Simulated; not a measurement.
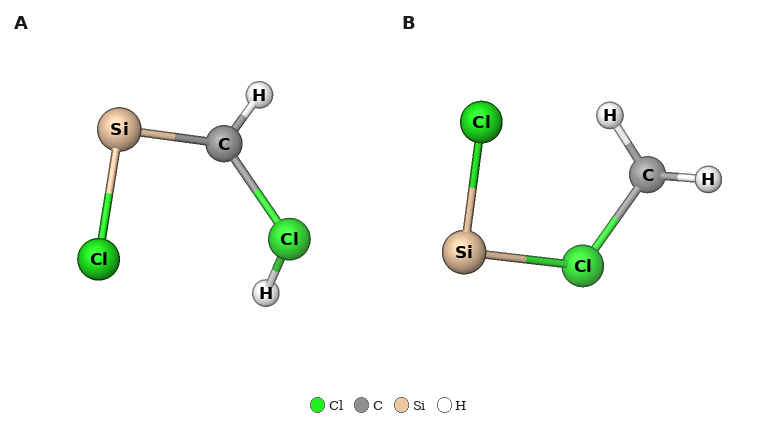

2 stationary structures of one formula. Geometries: PBE0-D4/def2-TZVP. Electronic energies: RHF-CCSD(T) (frozen core)/def2-TZVPP, without zero-point energy. No frequency run is at hand to confirm each as a minimum.

Question: Rank them by energy, lowest first.

Answer: B is lowest (C1); A lies 9.2 kJ/mol above it (C1).

Give E(B) − E(A) in kJ/mol at these levels too: r2SCAN-D4/def2-TZVPP; PBE-D4/def2-TZVPP; RHF-CCSD(T) (frozen core)/def2-TZVPP; B3LYP-D4/def2-TZVPP; PBE0-D4/def2-TZVPP; ωB97M-V/def2-TZVPP; PBE0-D4/def2-TZVP.

```
                               level  E(B) − E(A) (kJ/mol)
                r2SCAN-D4/def2-TZVPP                 −23.9
                   PBE-D4/def2-TZVPP                 −30.5
RHF-CCSD(T) (frozen core)/def2-TZVPP                  −9.2
                 B3LYP-D4/def2-TZVPP                 −23.1
                  PBE0-D4/def2-TZVPP                 −12.7
                  ωB97M-V/def2-TZVPP                  −6.5
                   PBE0-D4/def2-TZVP                 −14.0
```

Time and hardware: 14 timed runs behind this (inputs of 6 atoms) needed 2 s to 1.7 min of wall time each (median 4.3 s), on 2 threads of Intel Xeon Platinum 8259CL. The hosts were shared, so the times are rough. The program was a development build.
